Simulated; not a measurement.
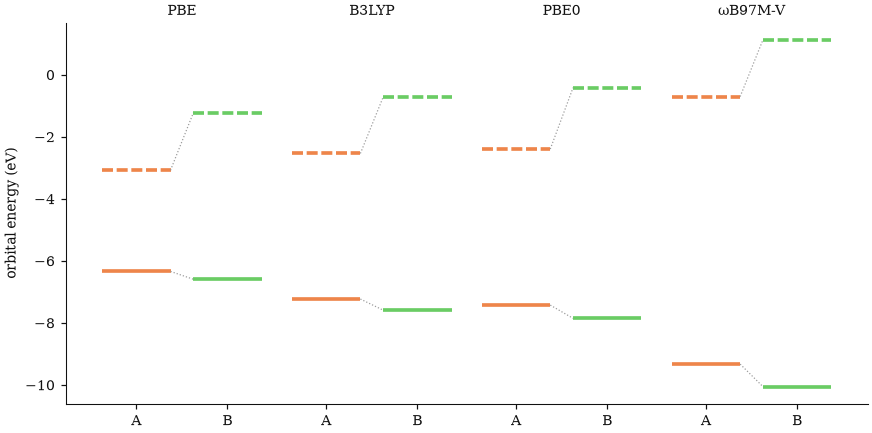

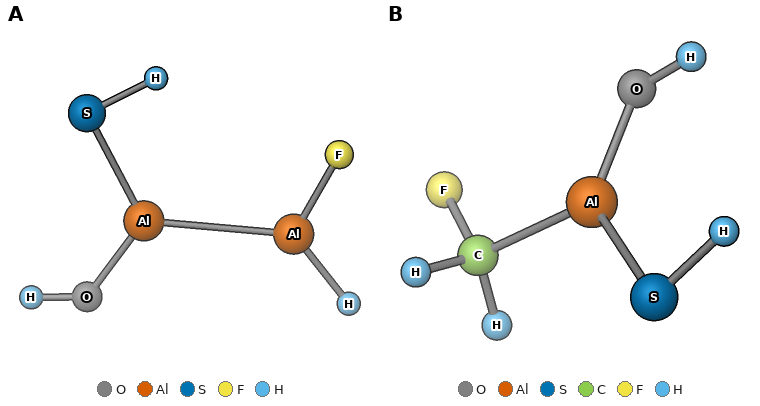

One change: A, Al₂H₃SOF (SMILES [OH][Al]([SH])[AlH][F]), becomes B, CH₄AlFOS (SMILES [OH][Al]([SH])[CH2]F). AlHF (bound through Al) on Al is replaced by CH₂F (bound through C). HOMO (solid) and LUMO (dashed) computed in def2-TZVPP at PBE0-D4/def2-TZVP geometries, both minima by their frequencies, gas phase. Empty levels above zero depend strongly on the basis.

What does the change do to HOMO and LUMO?

Answer. PBE: the HOMO falls by 0.25 eV, the LUMO rises by 1.85 eV, and the separation goes from 3.26 to 5.36 eV. B3LYP: the HOMO falls by 0.36 eV, the LUMO rises by 1.82 eV, and the separation goes from 4.69 to 6.87 eV. PBE0: the HOMO falls by 0.43 eV, the LUMO rises by 1.98 eV, and the separation goes from 5.03 to 7.44 eV. ωB97M-V: the HOMO falls by 0.73 eV, the LUMO rises by 1.83 eV, and the separation goes from 8.63 to 11.18 eV.

Do the functionals agree on the effect?

Answer. They agree on the direction for both levels; the HOMO shift lies between −0.73 and −0.25 eV and the LUMO shift between 1.82 and 1.98 eV, while the separations themselves differ by up to 5.8 eV between functionals.

Note: one conformer of each flexible molecule.
